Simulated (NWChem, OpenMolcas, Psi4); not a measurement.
## CH2NOSn (SMILES O=C=[N][SnH2]): the vertical energy of the quartet above the doublet, rung by rung

CH2NOSn has 6 atoms, charge 0, and is taken as a doublet. As SMILES, `O=C=[N][SnH2]`. The coordinates come from a PBE0-D4/def2-TZVP relaxation.

Quantity: the vertical energy of the quartet above the doublet, in eV. The values are calculated.

| level | kind | program | value (eV) | CPU time (all runs) |
| --- | --- | --- | --- | --- |
| USVWN5/def2-SVP (core potential) | LDA | Psi4 | 5.74 | 22 s |
| UBLYP/def2-SVP (core potential) | GGA | Psi4 | 5.73 | 31 s |
| UPBE/def2-SVP (core potential) | GGA | OpenMolcas | 5.68 | – |
| U-r2SCAN/def2-SVP (core potential) | meta-GGA | Psi4 | 5.84 | 74 s |
| UM06-L/def2-SVP (core potential) | meta-GGA | OpenMolcas | 6.20 | – |
| UPBE0/def2-SVP (core potential) | global hybrid | NWChem | 6.03 | – |
| UB3LYP/def2-SVP (core potential) | global hybrid | NWChem | 6.03 | – |
| UMP2/def2-SVP (core potential) | perturbation theory | NWChem | 7.02 | – |

Spin-orbit coupling, which can split open shells on such heavy atoms by tenths of an eV, is left out. The values span 5.68 to 7.02 eV. Spin contamination of the reference (⟨S²⟩ at least 0.1 too high) touches UMP2/def2-SVP. In the correlated wave-function rows the outer d shell of Sn is correlated, in sets not made for it. The upper state's dipole differs much between rows, so they may not all be the same state. Times are those of the runs behind each value, whatever else they computed, on shared processors of several kinds: orders of magnitude only.

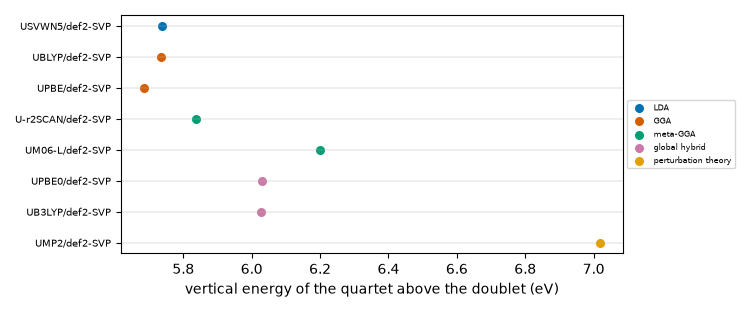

The values of the table, level by level.
